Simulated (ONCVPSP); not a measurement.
# Pseudopotential generation, with input and output: Al

System: aluminium (Al, Z = 13), core [He], reference valence 2s2 2p6 3s2 3p0.75 (an ion of charge +0.25), valence charge 11.
Method: ONCV potential, LDA (Perdew-Wang 92), scalar-relativistic, made with ONCVPSP 4.0.1.

Results in brief:

- outcome: generated
- cutoffs needed: 72 Ha and 81 Ha (the cutoffs at which the residual kinetic energy of the hardest occupied pseudo-wave falls to 1 and 0.1 mHa per electron)
- ghost test: no bound ghost flagged; no localised positive-energy state flagged (flags above 300 eV left out)
- largest excitation error: -0.9 meV (all-electron minus pseudo) for 2s2 2p6 3s1 3p0, out of 4 test configurations
- rms error of d²Exc/dni dnj: 1.81 mHa without and 1.69 mHa with the model core
- range over which the phases arctan(r R′/R) at the test radius agree within 0.05 rad (a looser test near the poles than one of phase shifts): s: over the whole range computed; p: over the whole range computed; d: over the whole range computed; f: not judged, local potential alone
- hardware: 1 CPU thread, shared host
- wall time: 3.5 s

The input:
```
# ATOM AND REFERENCE CONFIGURATION
# atsym  z   nc   nv     iexc    psfile
  Al 13.00    1    4  -001012      upf
#
#   n    l    f
    1    0    2.00
    2    0    2.00
    2    1    6.00
    3    0    2.00
    3    1    0.75
#
# PSEUDOPOTENTIAL AND OPTIMIZATION
# lmax
    2
#
#   l,   rc,      ep,       ncon, nbas, qcut
    0    1.25    0.00    4    7    7.30
    1    1.05    0.00    4    7   13.50
    2    1.05    0.36    4    7    8.50
#
# LOCAL POTENTIAL
# lloc, lpopt,  rc(5),   dvloc0
    4    5    0.75   -1.00
#
# VANDERBILT-KLEINMAN-BYLANDER PROJECTORs
# l, nproj, debl
    0    2    2.60
    1    2    2.00
    2    2    0.80
#
# MODEL CORE CHARGE
# icmod, fcfact, rcfact
    3    4.75    1.70
#
# LOG DERIVATIVE ANALYSIS
# epsh1, epsh2, depsh
   -6.00    5.00    0.04
#
# OUTPUT GRID
# rlmax, drl
    6.00    0.01
#
# TEST CONFIGURATIONS
# ncnf
    4
# nvcnf
#   n    l    f
    4
    2    0    2.00
    2    1    6.00
    3    0    2.00
    3    1    1.00
#
    4
    2    0    2.00
    2    1    6.00
    3    0    2.00
    3    1    0.00
#
    4
    2    0    2.00
    2    1    6.00
    3    0    1.00
    3    1    0.00
#
    4
    2    0    2.00
    2    1    6.00
    3    0    0.00
    3    1    3.00
#
```

Command:
```bash
oncvpsp.x < Al.dat > Al.out
```

The program's output (extracts):
```
ONCVPSP  (Optimized Norm-Conservinng Vanderbilt PSeudopotential)
scalar-relativistic version 4.0.1

#   n    l    f        energy (Ha)
    1    0    2.00    -5.5350066E+01
    2    0    2.00    -4.0181954E+00
    2    1    6.00    -2.6296951E+00
    3    0    2.00    -3.4715712E-01
    3    1    0.75    -1.5532337E-01

Reference configufation results
  iterations    26
  all-electron total energy (Ha)   -2.41733908D+02

Begin loop to  construct optimized pseudo wave functions
and semi-local pseudopoentials for all angular momenta

Calculating optimized projector #   1

 for l=   0

    Fraction of norm inside rc  0.969563
    Optimizing pswf for qcut=   7.29 a_B^-1,  ecut=  26.58 Ha
    Residual kinetic energy error=  2.27D-04 Ha

    Energy error per electron        Cutoff
         Ha          eV             Ha
         0.01000     0.27211       18.21
         0.00100     0.02721       23.30
         0.00010     0.00272       37.20
         0.00001     0.00027       75.53

Calculating optimized projector #   2

 for l=   0

    Fraction of norm inside rc  0.063888
    Optimizing pswf for qcut=   7.29 a_B^-1,  ecut=  26.58 Ha
    Residual kinetic energy error=  2.71D-05 Ha

    Energy error per electron        Cutoff
         Ha          eV             Ha
         0.01000     0.27211       13.21
         0.00100     0.02721       19.12
         0.00010     0.00272       24.04
         0.00001     0.00027       31.69

Calculating optimized projector #   1

 for l=   1

    Fraction of norm inside rc  0.910069
    Optimizing pswf for qcut=  13.49 a_B^-1,  ecut=  90.95 Ha
    Residual kinetic energy error=  5.10D-06 Ha

    Energy error per electron        Cutoff
         Ha          eV             Ha
         0.01000     0.27211       59.83
         0.00100     0.02721       71.59
         0.00010     0.00272       80.63
         0.00001     0.00027       88.39

Calculating optimized projector #   2

 for l=   1

    Fraction of norm inside rc  0.022263
    Optimizing pswf for qcut=  13.49 a_B^-1,  ecut=  90.95 Ha
    Residual kinetic energy error=  1.90D-06 Ha

    Energy error per electron        Cutoff
         Ha          eV             Ha
         0.01000     0.27211       43.37
         0.00100     0.02721       60.75
         0.00010     0.00272       73.66
         0.00001     0.00027       84.18

   Wellstate for l =  2  n =  3
     eigenvalue =   0.3600
     asymptotic potential =   0.8600
     half-point radius =  3.6821

   Wellstate for l =  2  n =  4
     eigenvalue =   1.1600
     asymptotic potential =   1.6600
     half-point radius =  3.9731

Calculating optimized projector #   1

 for l=   2

    Fraction of norm inside rc  0.024826
    Optimizing pswf for qcut=   8.51 a_B^-1,  ecut=  36.24 Ha
    Residual kinetic energy error=  1.05D-04 Ha

    Energy error per electron        Cutoff
         Ha          eV             Ha
         0.01000     0.27211       10.59
         0.00100     0.02721       23.50
         0.00010     0.00272       36.41
         0.00001     0.00027      125.24

Calculating optimized projector #   2

 for l=   2

    Fraction of norm inside rc  0.048238
    Optimizing pswf for qcut=   8.51 a_B^-1,  ecut=  36.24 Ha
    Residual kinetic energy error=  2.64D-04 Ha

    Energy error per electron        Cutoff
         Ha          eV             Ha
         0.01000     0.27211       16.00
         0.00100     0.02721       29.15
         0.00010     0.00272       41.43
         0.00001     0.00027      119.62

Construct Vanderbilt / Kleinmman-Bylander projectors

B matrix Hermiticity error, ll=   0
   1   2    2.9562E-04

  Orthonormal projector coefficients  6.8402E+00  1.0538E+00

B matrix Hermiticity error, ll=   1
   1   2    1.4007E-04

  Orthonormal projector coefficients -9.6630E+00 -2.9503E+00

B matrix Hermiticity error, ll=   2
   1   2    5.5250E-06

  Orthonormal projector coefficients -6.0563E+01 -2.5940E+00

Model core correction analysis
  based on d2Exc/dn_idn_j

d2excae - all-electron derivatives

   -7.369049D-02   -6.816017D-02   -4.756921D-03   -2.330148D-03
   -6.816083D-02   -7.261132D-02   -5.232097D-03   -2.941552D-03
   -4.756820D-03   -5.231798D-03   -3.690812D-02   -2.953816D-02
   -2.330217D-03   -2.941607D-03   -2.953635D-02   -3.079942D-02

d2excps - pseudofunction derivatives with no core correction

   -7.630383D-02   -7.276025D-02   -5.208752D-03   -2.683478D-03
   -7.276054D-02   -7.416862D-02   -5.391397D-03   -2.965872D-03
   -5.208814D-03   -5.391115D-03   -3.695214D-02   -2.955585D-02
   -2.683590D-03   -2.965945D-03   -2.955404D-02   -3.080028D-02

rms 2nd derivative error    1.807717E-03

rmatch, rhocmatch    0.2119   78.4556

Teter function model core charge with specified parameters

d2excps - pseudofunction derivatives with core correction

   -6.735504D-02   -6.768555D-02   -4.531911D-03   -2.454039D-03
   -6.768523D-02   -7.043404D-02   -5.021535D-03   -2.801502D-03
   -4.531743D-03   -5.021207D-03   -3.690067D-02   -2.953902D-02
   -2.454092D-03   -2.801551D-03   -2.953721D-02   -3.079299D-02

rms 2nd derivative error    1.688009E-03

Pseudoatom total energy  -79.729663

Diagnostic tests using Vanderbilt-Kleinman-Bylander pseudopotentials
  1 or more projectors used as specified by nproj input data

   l    rcore       rmatch      e in        delta e   norm test  slope test

   0   1.2523311   1.2903546  -4.0181954   0.0000097   1.0001476   1.0001268
   0   1.2523311   1.2903546  -0.3471571   0.0000046   1.0000304   1.0000219

   1   1.0528772   1.0848448  -2.6296951  -0.0000097   1.0001361   1.0001502
   1   1.0528772   1.0848448  -0.1553234   0.0000061   1.0000670   1.0000624

   2   1.0528772   1.0848448   0.3600000   0.0000380   1.0000844   1.0000844
   2   1.0528772   1.0848448   1.1600000   0.0000502   1.0001071   1.0001071

 Testing for bound ghosts
   n   l    E NL Schr. Eq   E Basis Diag.   E Cutoff

   1   0       -4.018186       -4.018182    121.24
   2   0       -0.347153       -0.230260    121.24

   2   1       -2.629705       -2.629574    201.27
   3   1       -0.155317        0.262818    201.27

 Testing for highly-localized positive-energy ghosts
       l    <radius>/rc     E Basis Diag.   E Cutoff

       2        0.601696       79.028379    230.05  WARNING - GHOST(+)

Test configuration 0

   n   l     f        eae           eps        diff
   1   0  2.0000  -55.35006550
   2   0  2.0000   -4.01819540   -4.01818573    9.67D-06
   2   1  6.0000   -2.62969508   -2.62970476   -9.68D-06
   3   0  2.0000   -0.34715712   -0.34715251    4.61D-06
   3   1  0.7500   -0.15532337   -0.15531726    6.12D-06

    Total energies and differences
      AE_ref= -2.41733908D+02  AE_tst= -2.41733908D+02  dif=  0.00D+00
      PS_ref= -7.97296626D+01  PS_tst= -7.97296626D+01  dif=  2.84D-14
      PSP excitation error= -2.84D-14

Test configuration 1

   n   l     f        eae           eps        diff
   1   0  2.0000  -55.28193956
   2   0  2.0000   -3.95085762   -3.95089747   -3.98D-05
   2   1  6.0000   -2.56228932   -2.56242487   -1.36D-04
   3   0  2.0000   -0.28775247   -0.28774836    4.11D-06
   3   1  1.0000   -0.10230788   -0.10230476    3.12D-06

    Total energies and differences
      AE_ref= -2.41733908D+02  AE_tst= -2.41766020D+02  dif= -3.21D-02
      PS_ref= -7.97296626D+01  PS_tst= -7.97617747D+01  dif= -3.21D-02
      PSP excitation error=  2.52D-07

Test configuration 2

   n   l     f        eae           eps        diff
   1   0  2.0000  -55.59509056
   2   0  2.0000   -4.25826699   -4.25808368    1.83D-04
   2   1  6.0000   -2.87010140   -2.86949201    6.09D-04
   3   0  2.0000   -0.54817653   -0.54816342    1.31D-05

    Total energies and differences
      AE_ref= -2.41733908D+02  AE_tst= -2.41551372D+02  dif=  1.83D-01
      PS_ref= -7.97296626D+01  PS_tst= -7.95471324D+01  dif=  1.83D-01
      PSP excitation error=  5.87D-06

Test configuration 3

   n   l     f        eae           eps        diff
   1   0  2.0000  -56.06049498
   2   0  2.0000   -4.70961759   -4.71065572   -1.04D-03
   2   1  6.0000   -3.32137754   -3.32107372    3.04D-04
   3   0  1.0000   -0.87938017   -0.87945221   -7.20D-05

    Total energies and differences
      AE_ref= -2.41733908D+02  AE_tst= -2.40839522D+02  dif=  8.94D-01
      PS_ref= -7.97296626D+01  PS_tst= -7.88352419D+01  dif=  8.94D-01
      PSP excitation error= -3.44D-05

Test configuration 4

   n   l     f        eae           eps        diff
   1   0  2.0000  -55.40971934
   2   0  2.0000   -4.07613738   -4.07822250   -2.09D-03
   2   1  6.0000   -2.68639485   -2.68879886   -2.40D-03
   3   1  3.0000   -0.14479582   -0.14480966   -1.38D-05

    Total energies and differences
      AE_ref= -2.41733908D+02  AE_tst= -2.41379973D+02  dif=  3.54D-01
      PS_ref= -7.97296626D+01  PS_tst= -7.93757037D+01  dif=  3.54D-01
      PSP excitation error= -2.37D-05
```

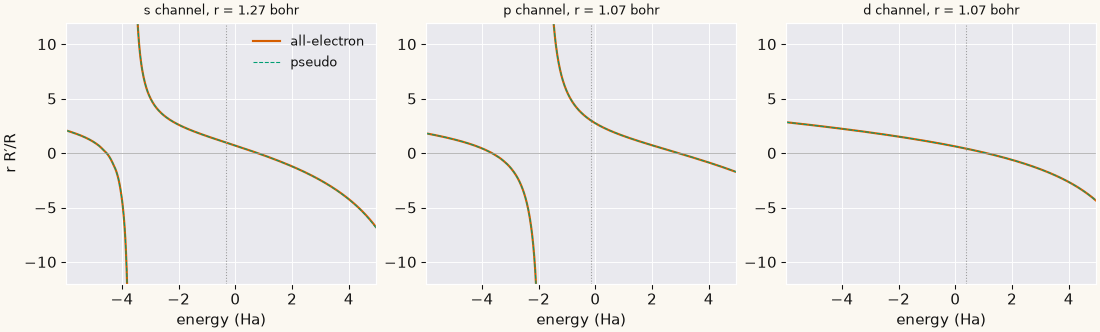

*Logarithmic derivatives r R′/R at the test radius against energy, all-electron atom (solid) and pseudo-atom (dashed). Here R(r) is the radial function. The dotted line marks the reference energy of the channel. Not drawn: f: not judged.*

- Poles, where the radial function vanishes at the test radius: s: all-electron at -3.7 Ha, pseudo at -3.7 Ha; p: all-electron at -1.8 Ha, pseudo at -1.8 Ha; d: all-electron at no energy in the range, pseudo at no energy in the range.
- Ghost states: the plot shows none: pseudo and all-electron curves have the same branches in all channels drawn. The separate test gives: no bound ghost flagged; no localised positive-energy state flagged (flags above 300 eV left out).
- Zeros of the logarithmic derivative: s: all-electron -4.5 and 0.8 Ha, pseudo -4.5 and 0.8 Ha; p: all-electron -3.6 and 2.9 Ha, pseudo -3.6 and 2.9 Ha; d: all-electron 1.1 Ha, pseudo 1.1 Ha.

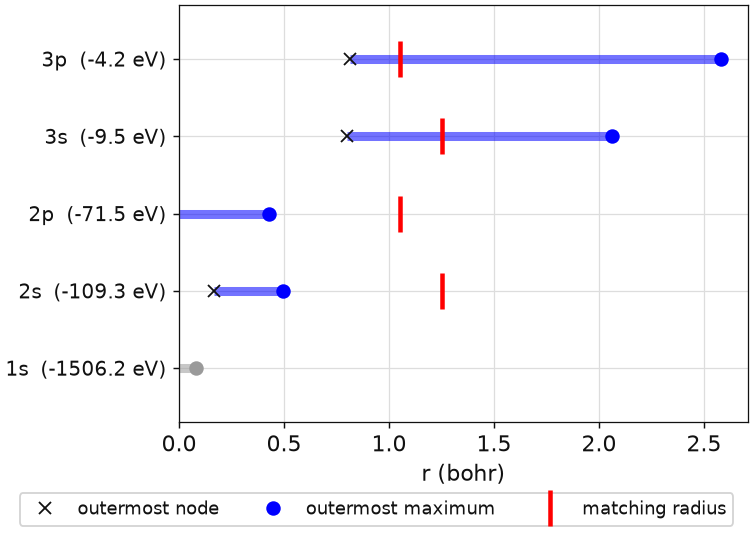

*Outer shells of the all-electron reference atom: each bar runs from the outermost node (or the nucleus) to the outermost maximum of u(r); the tick is the radius chosen for the pseudo-wave. Shells without a tick have no pseudo-wave of their own. Levels, nodes and maxima are from ld1.x, scalar-relativistic.*

- Radii against the shells: 2s: 1.25 bohr, outside the maximum; 2p: 1.05 bohr, outside the maximum; 3s: 1.25 bohr, between node and maximum; 3p: 1.05 bohr, between node and maximum.

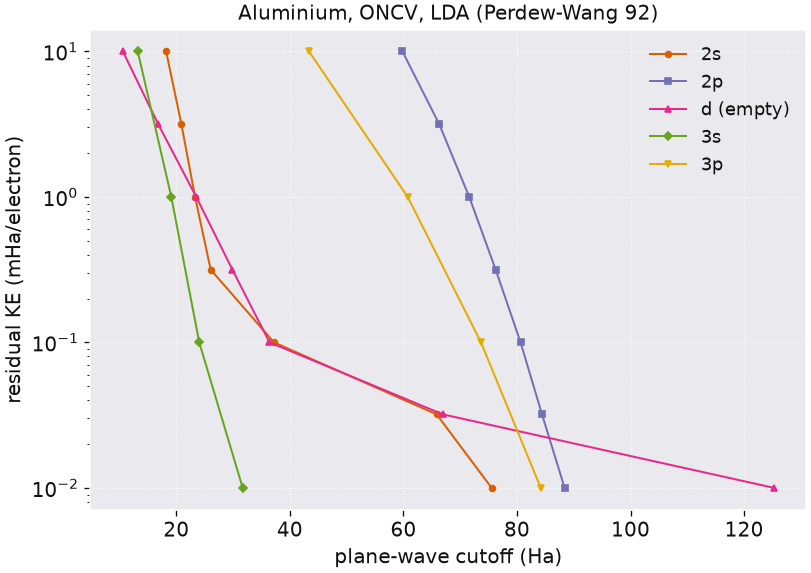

*Residual kinetic energy of the pseudo-waves (the first of each channel, and further valence shells) beyond the plane-wave cutoff, as the generator prints it.*

- Hardest wave at 1 mHa per electron: 2p, with rc = 1.05 bohr and qcut = 13.5 1/bohr. The optimisation minimises, but can't always remove, the kinetic energy above qcut²/2 = 91.1 Ha, and a larger rc would as a rule soften the wave at some cost in transferability.
- Cutoffs for the occupied states: 72 Ha for 1 mHa and 81 Ha for 0.1 mHa per electron. The first is set by 2p.
- Cutoffs for 1 mHa per electron: 2p: 72 Ha; 3p: 61 Ha; d (empty): 24 Ha; 2s: 23 Ha; 3s: 19 Ha.

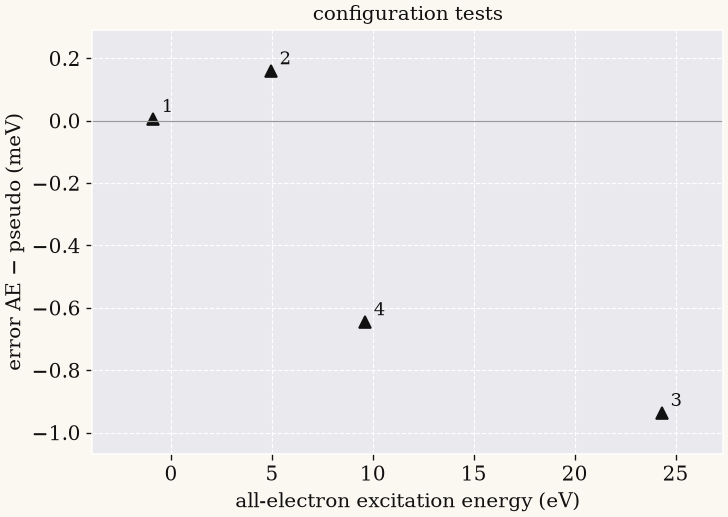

*Errors, all-electron minus pseudo, of the energies of valence configurations relative to the unpolarised reference 2s2 2p6 3s2 3p0.75. Points: 1 = 2s2 2p6 3s2 3p1; 2 = 2s2 2p6 3s2 3p0; 3 = 2s2 2p6 3s1 3p0; 4 = 2s2 2p6 3s0 3p3.*

- Worst configuration: 2s2 2p6 3s1 3p0 (charge +2): the error is -0.9 meV on an all-electron energy of +24.34 eV relative to the reference, or 0.0038 %.
- Configurations within 10 meV and within 50 meV: 4 and 4 of 4.
